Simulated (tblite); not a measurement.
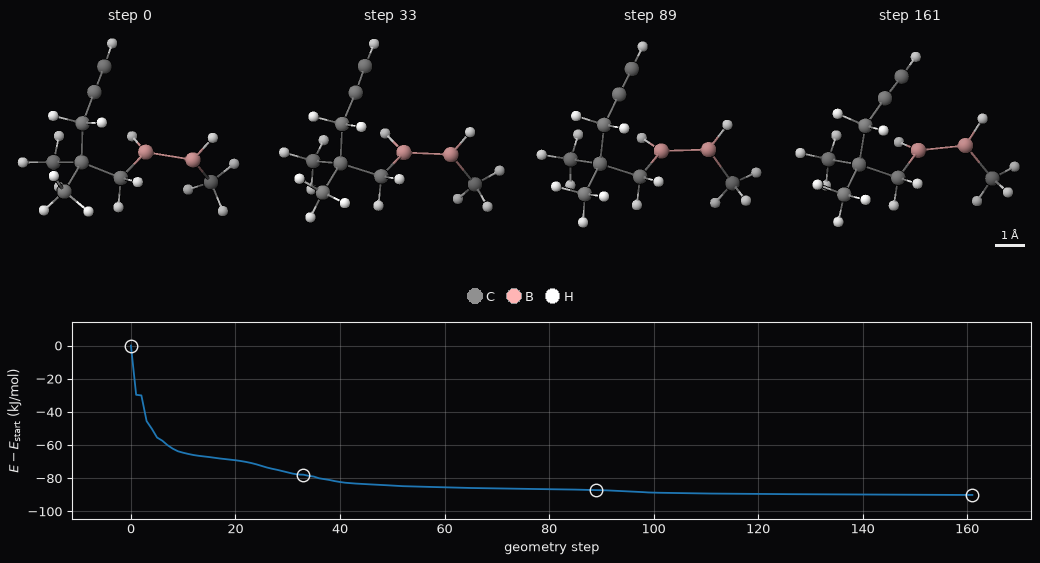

Frames of a relaxation of C$_{8}$H$_{16}$B$_{2}$, marked on the history of the run. Style: ball-and-stick. Shown at a tilt.

The calculation used tblite, GFN2-xTB geometry optimisation, gas phase. 

### What happens along the run?

The energy falls by 90.0 kJ/mol in 161 geometry steps. The largest move after the best rigid fit is that of an H atom, 0.99 Å. Largest moves by element: H 0.99 Å, C 0.70 Å, B 0.69 Å. Among the contacts that change: C–C 1.494 → 1.539 Å, C–H 1.125 → 1.094 Å, C–H 1.071 → 1.049 Å, C–C 1.466 → 1.444 Å. Among the angles between lasting bonds that change: H–C–H 117.1° → 108.1°, C–B–H 122.8° → 115.7°, B–B–H 118.2° → 124.6°. Among other motions, groups turn about C–C by about 45°. From step 0 to 33: an H atom moves most (0.58 Å), energy −77.8 kJ/mol. From step 33 to 89: an H atom moves most (0.47 Å), energy −9.26 kJ/mol. From step 89 to 161: an H atom moves most (0.58 Å), energy −2.95 kJ/mol.

Timing: the GFN2-xTB geometry optimisation behind this (26 atoms in its input) took 2.6 s of wall time on one thread of Arm Neoverse N1, with a peak memory of 0.18 GiB. The host was shared, so the time is rough.
